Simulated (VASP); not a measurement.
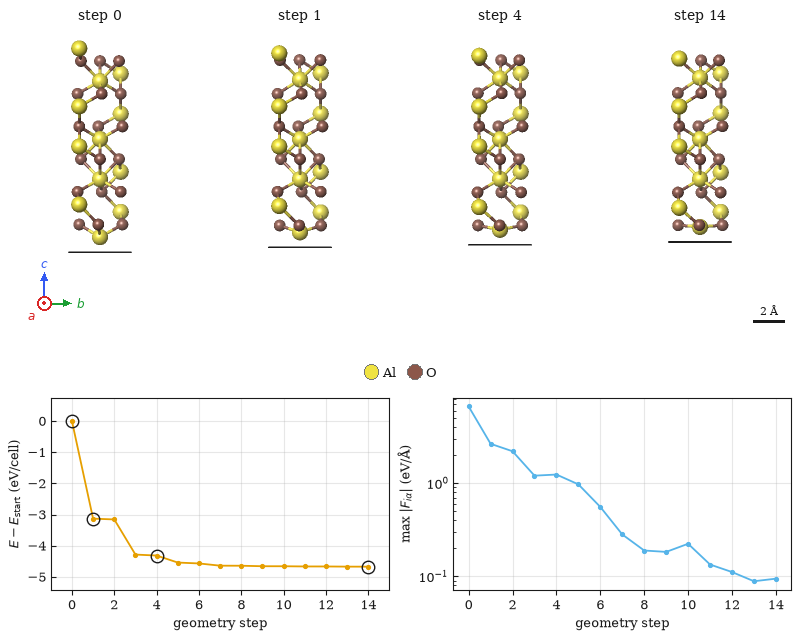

Frames of a relaxation of a slab of composition Al₂O₃, marked on the history of the run. Style: ball-and-stick. Shown: the cell of the calculation, outlined in the plane, without the vacuum (origin shifted), along the a axis.

The run lets the atoms move in a fixed cell.

Theory: VASP, Kohn-Sham DFT of a periodic cell, PBEsol, VASP PAW PBE potentials, recommended.

The input:
```
  ALGO = Normal
  EDIFF = 1E-7
  EDIFFG = -0.005
  ENCUT = 450
  GGA = PS
  IBRION = 2
  ISIF = 2
  ISMEAR = -1
  LASPH = True
  LCHARG = False
  LREAL = False
  LWAVE = False
  NELM = 60
  NSW = 40
  PREC = Accurate
  SIGMA = 0.05
```

Command:
```bash
cat potpaw_PBE.64/Al/POTCAR potpaw_PBE.64/O/POTCAR > POTCAR
mpirun -np 1 vasp_std > vasp.out
```

Q: What happens along the run?

A: The run was cut off at its time limit before the relaxation converged, so the last structure is only a point on the way. Over 14 geometry steps the energy falls by 4.671 eV per cell of the calculation. The largest force component goes from 6.6 to 0.094 eV/Å. The largest moves relative to the layer's centre, 0.68 Å, are those of Al atoms. By element the largest moves are Al 0.68 Å, O 0.09 Å. The lattice vectors keep their values. Some distances before and after: Al–O 1.855 → 1.697 Å, Al–O 1.971 → 1.889 Å, Al–O 1.855 → 1.934 Å, Al–O 1.855 → 1.806 Å. Bond angles that change, for instance: O–Al–O 101.2° → 119.6°, Al–O–Al 132.2° → 114.9°, O–Al–O 164.2° → 172.4°. From step 0 to 1: Al atoms move most (0.32 Å), energy −3.131 eV per cell of the calculation. From step 1 to 4: Al atoms move most (0.17 Å), energy −1.183 eV per cell of the calculation. From step 4 to 14: Al atoms move most (0.19 Å), energy −0.357 eV per cell of the calculation.

```
step  E − E(0), meV/atom  largest force component, eV/Å
   0                0.00                         6.6452
   1             -104.36                         2.6435
   2             -105.19                         2.1982
   3             -142.77                         1.2030
   4             -143.80                         1.2369
   5             -151.31                         0.9705
   6             -152.25                         0.5554
   7             -154.64                         0.2816
   8             -154.70                         0.1893
   9             -155.23                         0.1830
  10             -155.25                         0.2236
  11             -155.47                         0.1339
  12             -155.48                         0.1112
  13             -155.66                         0.0886
  14             -155.70                         0.0944
```

Timing: the PBEsol relaxation behind this (30 atoms in its input) was stopped at its time limit after 61 min of wall time on one MPI rank of Intel Xeon Platinum 8259CL (Skylake/Cascade Lake). The host was shared with other jobs.
